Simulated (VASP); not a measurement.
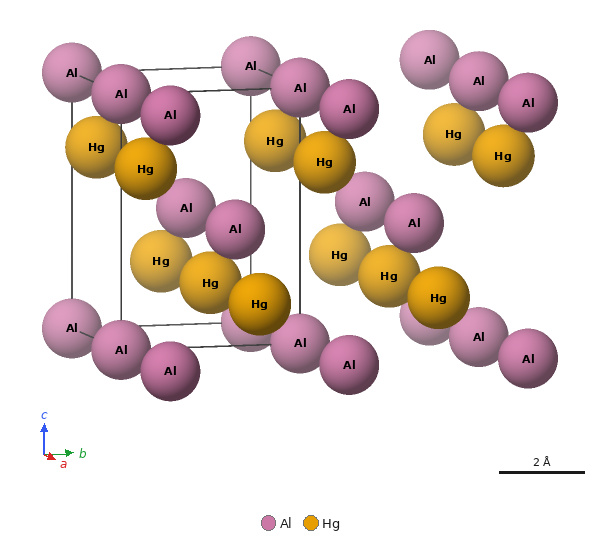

*The input geometry (spheres-only view of the cell 2 times as large as that of the calculation, set on its symmetry axes, repeated 2 × 2 × 1, seen slightly off an axis).*

## AlHg: geometry relaxation (part 1 of 2)

- system: AlHg (Imm2, 2 atoms in the cell)
- method: Kohn-Sham DFT of a periodic cell, PBE, VASP PAW PBE potentials, recommended, no spin polarisation (VASP 6.6.1)

The structure was built on a prototype by a generator; it need not be a known phase.

INCAR:
```
SYSTEM = AlHg
PREC = Single ; ENCUT = 520
EDIFF = 1E-6 ; ISMEAR = -1
SIGMA = 0.05 ; LREAL = .False.
LASPH = .True. ; NELM = 100
ALGO = Normal ; ISIF = 2
LWAVE = .False. ; LCHARG = .False.
GGA = PE ; IBRION = 2
NSW = 60 ; EDIFFG = -0.02
```

KPOINTS:
```
regular mesh
0
Gamma
  8 8 8
  0 0 0
```

POSCAR:
```
AlHg
1.0
   -0.0613706000      3.0685300000      3.0685300000
    3.0685300000     -0.0613706000      3.0685300000
    3.0071594000      3.0071594000      0.0000000000
Al Hg
1 1
Direct
    0.0000000000      0.0000000000      0.0000000000
    0.7500000000      0.7500000000      0.7500000000
```

Hardware: 1 thread of AMD EPYC (Zen 5), 176 GiB of memory available, shared host.

Launched with:
```bash
cat potpaw_PBE.64/Al/POTCAR potpaw_PBE.64/Hg/POTCAR > POTCAR
mpirun -np 1 vasp_std > vasp.out
```

OSZICAR:
```
N       E                     dE             d eps       ncg     rms          rms(c)
DAV:   1     0.785604507521E+02    0.78560E+02   -0.62395E+03  2122   0.109E+03
DAV:   2    -0.838436916856E+00   -0.79399E+02   -0.73890E+02  2186   0.253E+02
DAV:   3    -0.328017482538E+01   -0.24417E+01   -0.24254E+01  2432   0.483E+01
DAV:   4    -0.329544353119E+01   -0.15269E-01   -0.15265E-01  2365   0.375E+00
DAV:   5    -0.329571094829E+01   -0.26742E-03   -0.26741E-03  2472   0.524E-01    0.349E+00
DAV:   6    -0.307350190980E+01    0.22221E+00   -0.80855E-01  2351   0.122E+01    0.270E+00
DAV:   7    -0.306738912618E+01    0.61128E-02   -0.40520E-02  2206   0.179E+00    0.153E+00
DAV:   8    -0.306480335789E+01    0.25858E-02   -0.30991E-03  2375   0.697E-01    0.862E-02
DAV:   9    -0.306481101421E+01   -0.76563E-05   -0.42718E-04  2483   0.260E-01    0.432E-02
DAV:  10    -0.306482677823E+01   -0.15764E-04   -0.56867E-05  2279   0.895E-02    0.214E-02
DAV:  11    -0.306482594022E+01    0.83801E-06   -0.47365E-06  2417   0.198E-02
   1 F= -.30648259E+01 E0= -.30611766E+01  d E =-.306483E+01
       N       E                     dE             d eps       ncg     rms          rms(c)
DAV:   1    -0.307049271027E+01   -0.56659E-02   -0.14809E+00  2096   0.953E+00    0.910E-02
DAV:   2    -0.307087152711E+01   -0.37882E-03   -0.38814E-03  2457   0.622E-01    0.511E-02
DAV:   3    -0.307086054195E+01    0.10985E-04   -0.45125E-05  2357   0.632E-02    0.303E-02
DAV:   4    -0.307085631735E+01    0.42246E-05   -0.15535E-05  2368   0.342E-02    0.405E-03
DAV:   5    -0.307085615206E+01    0.16528E-06   -0.70388E-07  1236   0.655E-03
   2 F= -.30708562E+01 E0= -.30671159E+01  d E =-.603021E-02
       N       E                     dE             d eps       ncg     rms          rms(c)
DAV:   1    -0.307447169705E+01   -0.36154E-02   -0.66885E+00  2102   0.203E+01    0.201E-01
DAV:   2    -0.307625888420E+01   -0.17872E-02   -0.18393E-02  2460   0.141E+00    0.114E-01
DAV:   3    -0.307621016856E+01    0.48716E-04   -0.20013E-04  2360   0.137E-01    0.683E-02
DAV:   4    -0.307618911844E+01    0.21050E-04   -0.75590E-05  2347   0.749E-02    0.848E-03
DAV:   5    -0.307618859668E+01    0.52176E-06   -0.33389E-06  2234   0.140E-02
   3 F= -.30761886E+01 E0= -.30722891E+01  d E =-.113627E-01
```

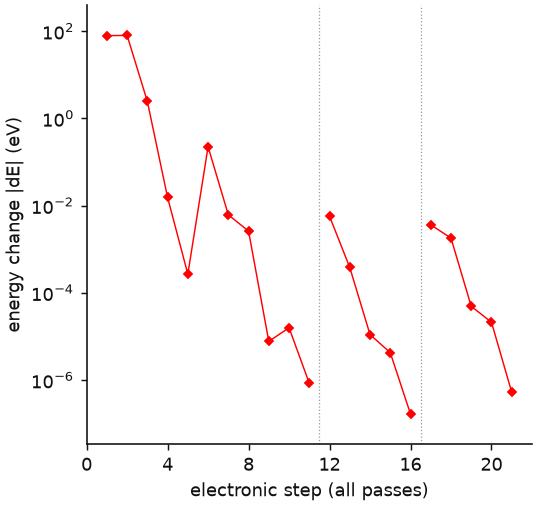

*Convergence of the self-consistent field: energy change |dE| against the electronic step. Each stretch between dotted lines is the SCF of one geometry step of a relaxation.*

The 3 ionic steps take 5 to 11 electronic steps each. The density is held fixed in the first few steps, and dE rises again when its update begins.

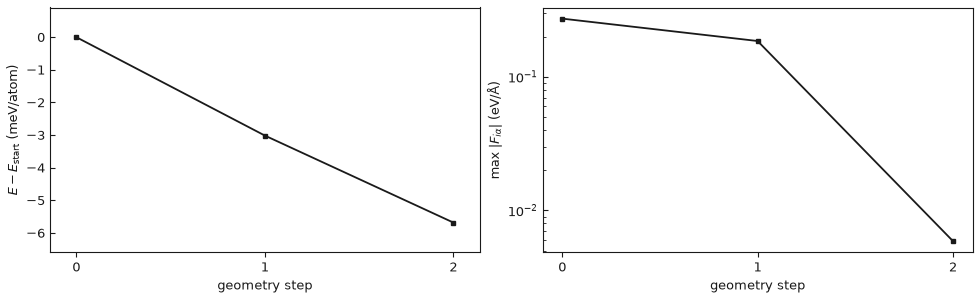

*Progress of the relaxation, step by step (steps are counted from 0).*

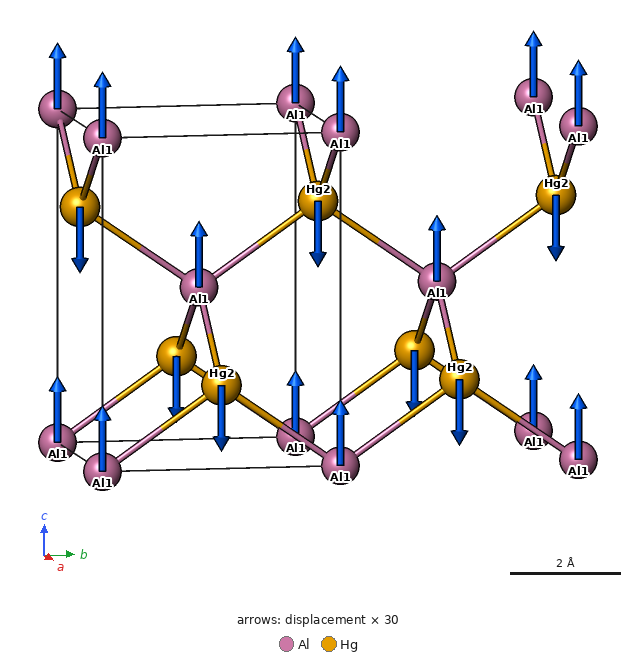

*The starting structure with the displacements as blue arrows, magnified 30 times (ball-and-stick view of the cell 2 times as large as that of the calculation, set on its symmetry axes, repeated 1 × 2 × 1, seen slightly off an axis).*

The largest moves, 0.041 Å, are those of Al1 and Hg2. By element the largest moves are Al 0.041 Å, Hg 0.041 Å. The cell doesn't change. Distances before and after: Al1–Hg2 2.622 → 2.671 Å. Among the angles that change: Al1–Hg2–Al1 110.5° → 113.5°, Hg2–Al1–Hg2 110.5° → 113.5°, Al1–Hg2–Al1 108.4° → 105.5°. The space group stays Imm2 (No. 44). The energy falls by 5.7 meV per atom in 2 geometry steps. Largest force component: 0.27 eV/Å at the start, 0.0059 eV/Å at the end. (Atoms are counted from 1 in the order of the input.)

Parts of OUTCAR:
```
SYSTEM = AlHg
   PREC = Single
   ENCUT = 520
   EDIFF = 1E-6
   ISMEAR = -1
   LREAL = .False.
   LASPH = .True.
   NELM = 100
   ISIF = 2
   GGA = PE
   IBRION = 2
   NSW = 60
   EDIFFG = -0.02

 ion  position               nearest neighbor table
   1  0.000  0.000  0.000-   2 2.62   2 2.62   2 2.69   2 2.69
   2  0.750  0.750  0.750-   1 2.62   1 2.62   1 2.69   1 2.69

  LATTYP: Found a body centered orthorhombic cell.
 ALAT       =     4.2527656077
 B/A-ratio  =     1.0408163265
 C/A-ratio  =     1.4430750636

  Lattice vectors:

 A1 = (   0.0613706000,  -3.0685300000,  -3.0685300000)
 A2 = (  -0.0613706000,   3.0685300000,  -3.0685300000)
 A3 = (   3.0685300000,  -0.0613706000,   3.0685300000)

Analysis of symmetry for initial positions (statically):
=====================================================================
 Subroutine PRICEL returns:
 Original cell was already a primitive cell.

 Routine SETGRP: Setting up the symmetry group for a
 body centered orthorhombic supercell.

 Subroutine GETGRP returns: Found  4 space group operations
 (whereof  4 operations were pure point group operations)
 out of a pool of  8 trial point group operations.

The static configuration has the point symmetry C_2v.

Analysis of symmetry for dynamics (positions and initial velocities):
=====================================================================
 Subroutine PRICEL returns:
 Original cell was already a primitive cell.

 Routine SETGRP: Setting up the symmetry group for a
 body centered orthorhombic supercell.

 Subroutine GETGRP returns: Found  4 space group operations
 (whereof  4 operations were pure point group operations)
 out of a pool of  8 trial point group operations.

The dynamic configuration has the point symmetry C_2v.

 Subroutine INISYM returns: Found  4 space group operations
 (whereof  4 operations are pure point group operations),
 and found     1 'primitive' translations

----------------------------------------------------------------------------------------

                                     Primitive cell

  volume of cell :      57.7627

  direct lattice vectors                    reciprocal lattice vectors
    -0.061370600  3.068530000  3.068530000    -0.159749482  0.159749482  0.162944472
     3.068530000 -0.061370600  3.068530000     0.159749482 -0.159749482  0.162944472
     3.007159400  3.007159400  0.000000000     0.166269869  0.166269869 -0.162944472

  length of vectors
     4.339990677  4.339990677  4.252765608     0.278551063  0.278551063  0.286080827

  position of ions in fractional coordinates (direct lattice)
     0.000000000  0.000000000  0.000000000
     0.750000000  0.750000000  0.750000000

  ion indices of the primitive-cell ions
   primitive index   ion index
                 1           1
                 2           2

----------------------------------------------------------------------------------------

 KPOINTS: regular mesh

Automatic generation of k-mesh.
 Grid dimensions read from file:
 generate k-points for:    8    8    8

 Generating k-lattice:

  Cartesian coordinates                     Fractional coordinates (reciprocal lattice)
    -0.019968685  0.019968685  0.020368059     0.125000000 -0.000000000  0.000000000
     0.019968685 -0.019968685  0.020368059    -0.000000000  0.125000000  0.000000000
     0.020783734  0.020783734 -0.020368059     0.000000000  0.000000000  0.125000000

  Length of vectors
     0.034818883  0.034818883  0.035760103

  Shift w.r.t. Gamma in fractional coordinates (k-lattice)
     0.000000000  0.000000000  0.000000000

 Subroutine IBZKPT returns following result:
 ===========================================

 Found     95 irreducible k-points:

 Following reciprocal coordinates:
            Coordinates               Weight
  0.000000  0.000000  0.000000      1.000000
  0.125000  0.000000  0.000000      4.000000
  0.250000  0.000000  0.000000      4.000000
  0.375000  0.000000  0.000000      4.000000
  0.500000  0.000000  0.000000      2.000000
  0.125000  0.125000  0.000000      2.000000
  0.250000  0.125000  0.000000      4.000000
  0.375000  0.125000  0.000000      4.000000
  0.500000  0.125000  0.000000      4.000000
 -0.375000  0.125000  0.000000      4.000000
 -0.250000  0.125000  0.000000      4.000000
 -0.125000  0.125000  0.000000      2.000000
  0.250000  0.250000  0.000000      2.000000
  0.375000  0.250000  0.000000      4.000000
  0.500000  0.250000  0.000000      4.000000
 -0.375000  0.250000  0.000000      4.000000
 -0.250000  0.250000  0.000000      2.000000
  0.375000  0.375000  0.000000      2.000000
  0.500000  0.375000  0.000000      4.000000
 -0.375000  0.375000  0.000000      2.000000
  0.500000  0.500000  0.000000      1.000000
  0.000000  0.000000  0.125000      4.000000
  0.125000 -0.000000  0.125000      4.000000
  0.250000  0.000000  0.125000      8.000000
 [... further k-points ...]
   k-points           NKPTS =     95   k-points in BZ     NKDIM =     95   number of bands    NBANDS=     11
   number of dos      NEDOS =    301   number of ions     NIONS =      2
   total plane-waves  NPLWV =  32768
   dimension x,y,z NGX =    32 NGY =   32 NGZ =   32
   dimension x,y,z NGXF=    32 NGYF=   32 NGZF=   32
   ions per type =               1   1
   NGX,Y,Z   is equivalent  to a cutoff of  12.26, 12.26, 12.51 a.u.
   NGXF,Y,Z  is equivalent  to a cutoff of  12.26, 12.26, 12.51 a.u.
 SYSTEM =  AlHg
   PREC   = single    normal or accurate (medium, high low for compatibility)
   ISTART =      0    job   : 0-new  1-cont  2-samecut
   ICHARG =      2    charge: 1-file 2-atom 10-const
   ISPIN  =      1    spin polarized calculation?
   LNONCOLLINEAR =      F non collinear calculations
   LSORBIT =      F    spin-orbit coupling
   LASPH  =      T    aspherical Exc in radial PAW
   ENCUT  =  520.0 eV  38.22 Ry    6.18 a.u.   8.07  8.07  7.91*2*pi/ulx,y,z
   NELM   =    100;   NELMIN=  2; NELMDL= -5     # of ELM steps
   EDIFF  = 0.1E-05   stopping-criterion for ELM
   LREAL  =      F    real-space projection
   EDIFFG = -.2E-01   stopping-criterion for IOM
   NSW    =     60    number of steps for IOM
   IBRION =      2    ionic relax: 0-MD 1-quasi-New 2-CG
   NFREE  =      1    steps in history (QN), initial steepest desc. (CG)
   ISIF   =      2    stress and relaxation
   ISYM   =      2    0-nonsym 1-usesym 2-fastsym
   POTIM  = 0.5000    time-step for ionic-motion
   TEBEG  =    0.0;   TEEND  =   0.0 temperature during run
   PSTRESS=    0.0 pullay stress
   NELECT =      15.0000    total number of electrons
   NUPDOWN=      -1.0000    fix difference up-down
   EMIN   =  10.00;   EMAX   =-10.00  energy-range for DOS
   EFERMI =   0.00;   METHOD = LEGACY
   ISMEAR =    -1;   SIGMA  =   0.05  broadening in eV -4-tet -1-fermi 0-gaus
   EFERMI_NEDOS =   21; number of points for ismear=-14 and -15
   IALGO  =     38    algorithm
   IMIX   =      4    mixing-type and parameters
     AMIX     =   0.40;   BMIX     =  1.00
     AMIX_MAG =   1.60;   BMIX_MAG =  1.00
  volume/ion in A,a.u.               =      28.88       194.90
  Fermi-wavevector in a.u.,A,eV,Ry     =   1.044454  1.973733 14.842390  1.090885
  Thomas-Fermi vector in A             =   2.179208
   LORBIT       =      0    0 simple, 1 ext, 2 COOP (PROOUT), +10 PAW based schemes
   GGA     = PE    functional components
   LHFCALC =     F    Hartree Fock is set to
   AEXX    =    0.0000 exact exchange contribution
```

The PBE relaxation behind this (2 atoms in its input) took 39 s of wall time on one MPI rank of AMD EPYC 9R45 (Zen 5). The machine was shared with other jobs, which can slow a run.
